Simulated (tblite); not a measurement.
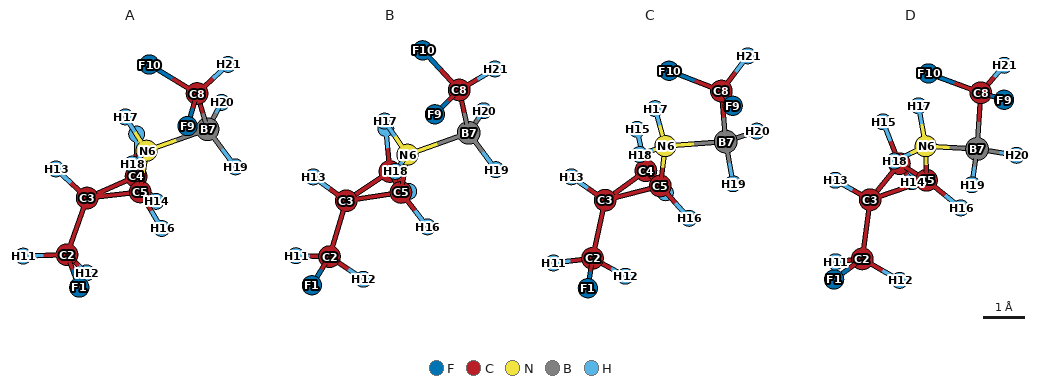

4 geometries from one relaxation of C$_{5}$H$_{11}$BF$_{3}$N, in shuffled order. A ball-and-stick model, seen from a free direction.

Method: tblite, GFN2-xTB geometry optimisation, gas phase. 

Question: Order the frames from highest to lowest energy.

Answer: D, C, A, B. They are steps 0, 55, 78, 144, at +1.084 eV, +0.244 eV, +0.097 eV relative to the last. After 144 geometry steps the energy has fallen by 1.084 eV. The atom that moves furthest after the best rigid fit is H19 (1.40 Å). By element the largest moves are H 1.40 Å, F 1.28 Å, B 0.62 Å, C 0.43 Å, N 0.29 Å. Some distances before and after: N6–B7 1.523 → 1.630 Å, N6–H18 1.058 → 1.021 Å, C2–H11 1.126 → 1.095 Å, C3–H13 1.115 → 1.084 Å. Bond angles that change, for instance: B7–C8–H21 104.8° → 117.1°, C3–C5–N6 109.9° → 120.0°, N6–C5–H16 119.8° → 111.8°. Groups turn about B7–C8 by about 90°, C5–N6 by about 50°, C2–C3 by about 25°.

Time and hardware: the GFN2-xTB geometry optimisation behind this (21 atoms in its input) took 1.8 s on one thread of Arm Neoverse N1, with a peak memory of 0.18 GiB. The host was shared, so the time is rough.
